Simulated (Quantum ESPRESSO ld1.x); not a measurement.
**Md: atomic calculation**

- system: the neutral mendelevium atom in the configuration [Rn] 5f13 7s2 (5f5/2: 6, 5f7/2: 7).
- method: Dirac Kohn-Sham, PBEsol, spin-unpolarised, spherical densities, point nucleus (Quantum ESPRESSO ld1.x 7.5)

Log:
```
     Program LD1 v.7.5 starts

 classical turning point too close to mesh           7           0          -1
 state nlj           5           3   2.5000000000000000       not converged
 state nlj           5           3   3.5000000000000000       not converged
 state nlj           5           3   2.5000000000000000       not converged
 state nlj           5           3   3.5000000000000000       not converged
 state nlj           7           0  0.50000000000000000       not converged
 classical turning point too close to mesh           6           1          -2
     --------------------------- All-electron run ----------------------------

     dirac relativistic calculation

     atomic number is101.00
     dft =PBESOL   lsd =0 sic =0 latt =0  beta=0.20 tr2=1.0E-14
     Exchange-correlation= PBESOL
                           (   1   4  10   8   0   0   0)
     mesh =2153 r(mesh) =  99.57185 a.u. xmin = -8.00 dx = 0.00800
     1 Ry =  13.60569312 eV, c = 137.03599908

     n l j   nl                  e(Ry)          e(Ha)          e(eV)
     Spin orbit split results
     1 0 0.5 1S 1( 2.00)    -10745.2399     -5372.6199   -146196.4363
     2 0 0.5 2S 1( 2.00)     -2081.5550     -1040.7775    -28320.9991
     2 1 0.5 2P 1( 2.00)     -2011.6622     -1005.8311    -27370.0587
     2 1 1.5 2P 1( 4.00)     -1558.3960      -779.1980    -21203.0584
     3 0 0.5 3S 1( 2.00)      -540.2585      -270.1292     -7350.5909
     3 1 0.5 3P 1( 2.00)      -508.7625      -254.3813     -6922.0666
     3 1 1.5 3P 1( 4.00)      -401.7712      -200.8856     -5466.3760
     4 0 0.5 4S 1( 2.00)      -144.6068       -72.3034     -1967.4753
     4 1 0.5 4P 1( 2.00)      -130.0958       -65.0479     -1770.0431
     4 1 1.5 4P 1( 4.00)      -100.9130       -50.4565     -1372.9914
     3 2 1.5 3D 1( 4.00)      -354.3390      -177.1695     -4821.0282
     3 2 2.5 3D 1( 6.00)      -333.9885      -166.9943     -4544.1456
     5 0 0.5 5S 1( 2.00)       -33.2668       -16.6334      -452.6185
     5 1 0.5 5P 1( 2.00)       -27.2668       -13.6334      -370.9841
     5 1 1.5 5P 1( 4.00)       -19.6281        -9.8141      -267.0540
     4 2 1.5 4D 1( 4.00)       -78.6217       -39.3109     -1069.7030
     4 2 2.5 4D 1( 6.00)       -73.4839       -36.7419      -999.7988
     6 0 0.5 6S 1( 2.00)        -4.5331        -2.2666       -61.6760
     5 2 1.5 5D 1( 4.00)       -11.0095        -5.5047      -149.7913
     5 2 2.5 5D 1( 6.00)        -9.8877        -4.9438      -134.5283
     4 3 2.5 4F 1( 6.00)       -44.0970       -22.0485      -599.9706
     4 3 3.5 4F 1( 8.00)       -42.6611       -21.3306      -580.4343
     6 1 0.5 6P 1( 2.00)        -2.7578        -1.3789       -37.5221
     6 1 1.5 6P 1( 4.00)        -1.6135        -0.8067       -21.9528
     5 3 2.5 5F 1( 6.00)        -0.4708        -0.2354        -6.4058
     5 3 3.5 5F 1( 7.00)        -0.3138        -0.1569        -4.2694
     7 0 0.5 7S 1( 2.00)        -0.3040        -0.1520        -4.1355
     Averaged results
     1 0     1S 1( 2.00)    -10745.2399     -5372.6199   -146196.4363
     2 0     2S 1( 2.00)     -2081.5550     -1040.7775    -28320.9991
     2 1     2P 1( 6.00)     -1709.4848      -854.7424    -23258.7252
     3 0     3S 1( 2.00)      -540.2585      -270.1292     -7350.5909
     3 1     3P 1( 6.00)      -437.4350      -218.7175     -5951.6062
     4 0     4S 1( 2.00)      -144.6068       -72.3034     -1967.4753
     4 1     4P 1( 6.00)      -110.6406       -55.3203     -1505.3419
     3 2     3D 1(10.00)      -342.1287      -171.0644     -4654.8986
     5 0     5S 1( 2.00)       -33.2668       -16.6334      -452.6185
     5 1     5P 1( 6.00)       -22.1743       -11.0872      -301.6973
     4 2     4D 1(10.00)       -75.5390       -37.7695     -1027.7605
     6 0     6S 1( 2.00)        -4.5331        -2.2666       -61.6760
     5 2     5D 1(10.00)       -10.3364        -5.1682      -140.6335
     4 3     4F 1(14.00)       -43.2765       -21.6383      -588.8070
     6 1     6P 1( 6.00)        -1.9949        -0.9975       -27.1426
     5 3     5F 1(13.00)        -0.3811        -0.1905        -5.1850
     7 0     7S 1( 2.00)        -0.3040        -0.1520        -4.1355

     final scf error:  3.4E-15 reached in  34 iterations

     Etot =  -71699.383408 Ry,  -35849.691704 Ha, -975519.807754 eV

     Ekin =   93736.513232 Ry,   46868.256616 Ha, 1275350.233452 eV
     Encl = -190684.012205 Ry,  -95342.006103 Ha,-2594388.153528 eV
     Eh   =   26376.857698 Ry,   13188.428849 Ha,  358875.431394 eV
     Exc  =   -1128.742133 Ry,    -564.371066 Ha,  -15357.319071 eV

     normalization and overlap integrals

     s(1S/1S) =  1.000000  <r> =   0.0118  <r2> =    0.0002  r(max) =   0.0067
     s(1S/2S) = -0.000000
     s(1S/3S) = -0.000000
     s(1S/4S) = -0.000000
     s(1S/5S) = -0.000000
     s(1S/6S) = -0.000000
     s(1S/7S) = -0.000000
     s(2S/2S) =  1.000000  <r> =   0.0485  <r2> =    0.0029  r(max) =   0.0415
     s(2S/3S) = -0.000000
     s(2S/4S) = -0.000000
     s(2S/5S) =  0.000000
     s(2S/6S) = -0.000000
     s(2S/7S) = -0.000000
     s(2P/2P) =  1.000000  <r> =   0.0388  <r2> =    0.0019  r(max) =   0.0296
     s(2P/3P) =  0.000000
     s(2P/4P) =  0.000000
     s(2P/5P) =  0.000000
     s(2P/6P) =  0.000000
     s(2P/2P) =  1.000000  <r> =   0.0503  <r2> =    0.0031  r(max) =   0.0392
     s(2P/3P) =  0.000000
     s(2P/4P) =  0.000000
     s(2P/5P) =  0.000000
     s(2P/6P) =  0.000000
     s(3S/3S) =  1.000000  <r> =   0.1271  <r2> =    0.0187  r(max) =   0.1182
     s(3S/4S) =  0.000000
     s(3S/5S) =  0.000000
     s(3S/6S) =  0.000000
     s(3S/7S) =  0.000000
     s(3P/3P) =  1.000000  <r> =   0.1188  <r2> =    0.0166  r(max) =   0.1091
     s(3P/4P) =  0.000000
     s(3P/5P) =  0.000000
     s(3P/6P) =  0.000000
     s(3P/3P) =  1.000000  <r> =   0.1395  <r2> =    0.0227  r(max) =   0.1291
     s(3P/4P) =  0.000000
     s(3P/5P) =  0.000000
     s(3P/6P) =  0.000000
     s(4S/4S) =  1.000000  <r> =   0.2742  <r2> =    0.0851  r(max) =   0.2631
     s(4S/5S) =  0.000000
     s(4S/6S) =  0.000000
     s(4S/7S) =  0.000000
     s(4P/4P) =  1.000000  <r> =   0.2712  <r2> =    0.0839  r(max) =   0.2589
     s(4P/5P) =  0.000000
     s(4P/6P) =  0.000000
     s(4P/4P) =  1.000000  <r> =   0.3104  <r2> =    0.1095  r(max) =   0.2967
     s(4P/5P) =  0.000000
     s(4P/6P) =  0.000000
     s(3D/3D) =  1.000000  <r> =   0.1196  <r2> =    0.0168  r(max) =   0.0992
     s(3D/4D) =  0.000000
     s(3D/5D) =  0.000000
     s(3D/3D) =  1.000000  <r> =   0.1255  <r2> =    0.0184  r(max) =   0.1040
     s(3D/4D) =  0.000000
     s(3D/5D) =  0.000000
     s(5S/5S) =  1.000000  <r> =   0.5558  <r2> =    0.3457  r(max) =   0.5320
     s(5S/6S) =  0.000000
     s(5S/7S) =  0.000000
     s(5P/5P) =  1.000000  <r> =   0.5723  <r2> =    0.3681  r(max) =   0.5449
     s(5P/6P) =  0.000000
     s(5P/5P) =  1.000000  <r> =   0.6547  <r2> =    0.4815  r(max) =   0.6193
     s(5P/6P) =  0.000000
     s(4D/4D) =  1.000000  <r> =   0.3038  <r2> =    0.1063  r(max) =   0.2828
     s(4D/5D) =  0.000000
     s(4D/4D) =  1.000000  <r> =   0.3149  <r2> =    0.1140  r(max) =   0.2920
     s(4D/5D) = -0.000000
     s(6S/6S) =  1.000000  <r> =   1.2301  <r2> =    1.6940  r(max) =   1.1195
     s(6S/7S) =  0.000000
     s(5D/5D) =  1.000000  <r> =   0.7142  <r2> =    0.5797  r(max) =   0.6550
     s(5D/5D) =  1.000000  <r> =   0.7423  <r2> =    0.6263  r(max) =   0.6763
     s(4F/4F) =  1.000000  <r> =   0.2971  <r2> =    0.1025  r(max) =   0.2448
     s(4F/5F) =  0.000000
     s(4F/4F) =  1.000000  <r> =   0.3024  <r2> =    0.1061  r(max) =   0.2488
     s(4F/5F) = -0.000000
     s(6P/6P) =  1.000000  <r> =   1.3750  <r2> =    2.1345  r(max) =   1.2127
     s(6P/6P) =  1.000000  <r> =   1.6763  <r2> =    3.1905  r(max) =   1.4346
     s(5F/5F) =  1.000000  <r> =   1.0712  <r2> =    1.4353  r(max) =   0.8000
     s(5F/5F) =  1.000000  <r> =   1.1215  <r2> =    1.6006  r(max) =   0.8129
     s(7S/7S) =  1.000000  <r> =   3.7812  <r2> =   16.3198  r(max) =   3.1421

     ------------------------ End of All-electron run ------------------------
```

Orbitals:

| orbital | occupation | energy (eV) | ⟨r⟩ (bohr) | outer maximum (bohr) |
| --- | --- | --- | --- | --- |
| 1s | 2 | −146196.4 | 0.01177 | 0.00670 |
| 2s | 2 | −28321.0 | 0.04854 | 0.0415 |
| 2p1/2 | 2 | −27370.1 | 0.03876 | 0.0296 |
| 2p3/2 | 4 | −21203.1 | 0.05031 | 0.0392 |
| 3s | 2 | −7350.6 | 0.1271 | 0.118 |
| 3p1/2 | 2 | −6922.1 | 0.1188 | 0.109 |
| 3p3/2 | 4 | −5466.4 | 0.1395 | 0.129 |
| 3d3/2 | 4 | −4821.0 | 0.1196 | 0.0992 |
| 3d5/2 | 6 | −4544.1 | 0.1255 | 0.104 |
| 4s | 2 | −1967.5 | 0.2742 | 0.263 |
| 4p1/2 | 2 | −1770.0 | 0.2712 | 0.259 |
| 4p3/2 | 4 | −1373.0 | 0.3104 | 0.297 |
| 4d3/2 | 4 | −1069.7 | 0.3038 | 0.283 |
| 4d5/2 | 6 | −999.799 | 0.3149 | 0.292 |
| 4f5/2 | 6 | −599.971 | 0.2971 | 0.245 |
| 4f7/2 | 8 | −580.434 | 0.3024 | 0.249 |
| 5s | 2 | −452.618 | 0.5558 | 0.532 |
| 5p1/2 | 2 | −370.984 | 0.5723 | 0.545 |
| 5p3/2 | 4 | −267.054 | 0.6547 | 0.619 |
| 5d3/2 | 4 | −149.791 | 0.7142 | 0.655 |
| 5d5/2 | 6 | −134.528 | 0.7423 | 0.676 |
| 6s | 2 | −61.676 | 1.230 | 1.12 |
| 6p1/2 | 2 | −37.522 | 1.375 | 1.21 |
| 6p3/2 | 4 | −21.953 | 1.676 | 1.43 |
| 5f5/2 | 6 | −6.406 | 1.071 | 0.800 |
| 5f7/2 | 7 | −4.269 | 1.121 | 0.813 |
| 7s | 2 | −4.136 | 3.781 | 3.14 |

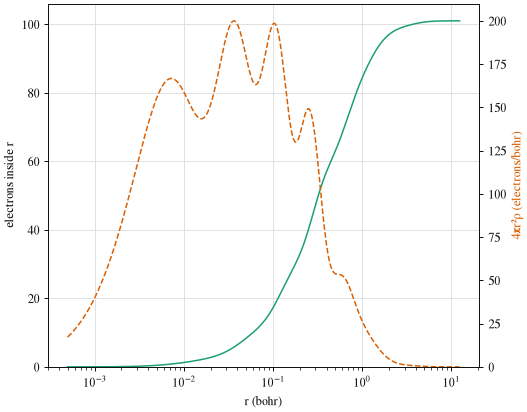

Figure 1. The number of electrons inside radius r (solid) and the radial density 4πr²ρ (dashed). The count levels off at 101 electrons. Half of them lie within 0.327 bohr, 90 % within 1.33 bohr and 99 % within 3.69 bohr. The radial density has minima at 0.0157, 0.0644 and 0.181 bohr, where the count stands at 2.1, 10.8 and 30.3; these part the shells that the density resolves.

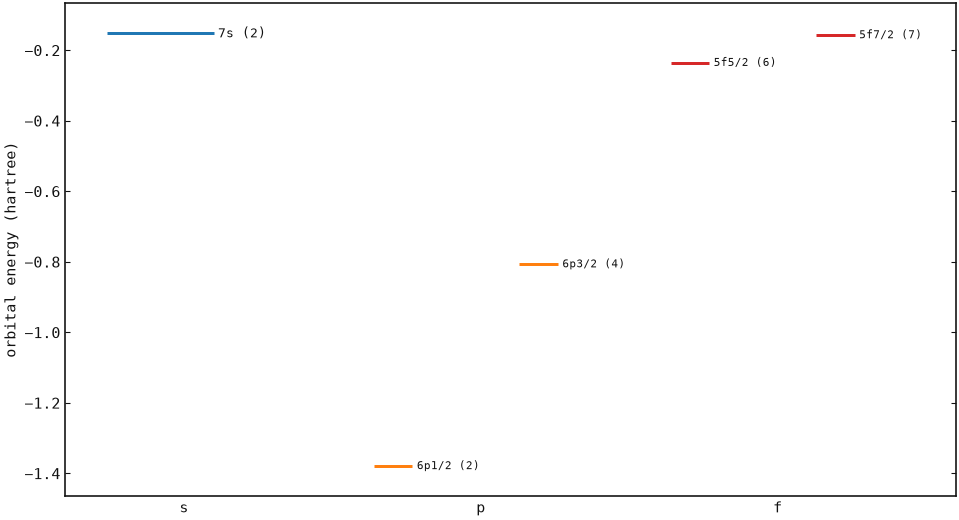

Figure 2. The outer levels are drawn by angular momentum (occupations in brackets, the lower j at the left of each column). The highest occupied level is 7s at −0.152 hartree. From the top down the occupied levels run 7s (−0.152 hartree), 5f7/2 (−0.157 hartree), 5f5/2 (−0.235 hartree), 6p3/2 (−0.807 hartree), 6p1/2 (−1.38 hartree). Spin-orbit splittings: 5f 0.0785 hartree, 6p 0.572 hartree. The open 5f shell lies under a filled one.

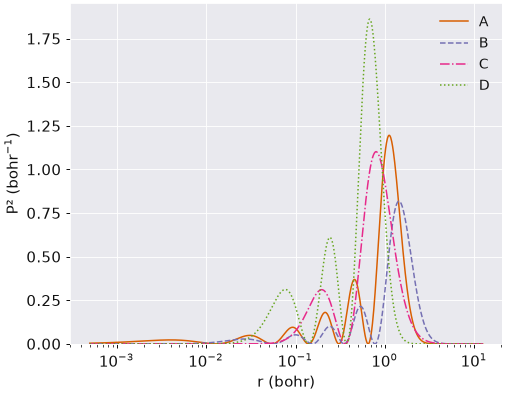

Figure 3. The radial probability densities P² (large components) of 6p3/2, 6s, 5d5/2 and 5f5/2. A is 6s; B is 6p3/2; C is 5f5/2; D is 5d5/2. 5d5/2: outer maximum at 0.676 bohr, ⟨r⟩ = 0.742 bohr, 2 nodes, eigenvalue −134.5 eV; 5f5/2: outer maximum at 0.800 bohr, ⟨r⟩ = 1.07 bohr, 1 node, eigenvalue −6.41 eV; 6s: outer maximum at 1.12 bohr, ⟨r⟩ = 1.23 bohr, 5 nodes, eigenvalue −61.7 eV; 6p3/2: outer maximum at 1.43 bohr, ⟨r⟩ = 1.68 bohr, 4 nodes, eigenvalue −22.0 eV.

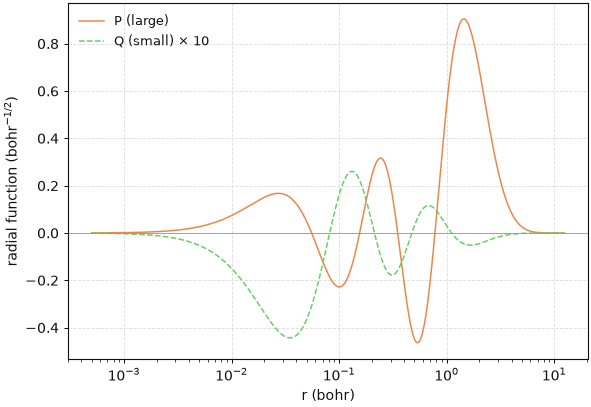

Figure 4. The large and small radial components of the 6p3/2 spinor. The spinor has κ = −2: the large component has l = 1 and 4 radial nodes (r = 0.0554, 0.155, 0.350 and 0.776 bohr), the small one has l = 2. The small component carries 0.022 % of the norm; ⟨r⟩ = 1.68 bohr and the eigenvalue is −22.0 eV.

Input:
```
 &input
    zed=101.0,
    iswitch=1,
    rel=2,
    dft='PBESOL',
    config='[Rn] 5f13 7s2',
    rel_dist='energy',
    lsmall=.true.,
    prefix='ld1',
    max_out_wfc=37,
    file_charge='ld1.rho',
 /
```

Results in brief:

```tsv
quantity	value
outcome	converged
total energy	−35849.6917 hartree
kinetic energy	46868.2566 hartree
electron–nucleus energy	−95342.0061 hartree
Hartree energy	13188.4288 hartree
exchange–correlation energy	−564.371066 hartree
radius at density 0.001 e/bohr³	4.98 bohr
SCF iterations	34
hardware	1 CPU thread, shared host
```

Time and hardware: the run behind this took 2.8 s on one thread (processor not recorded).
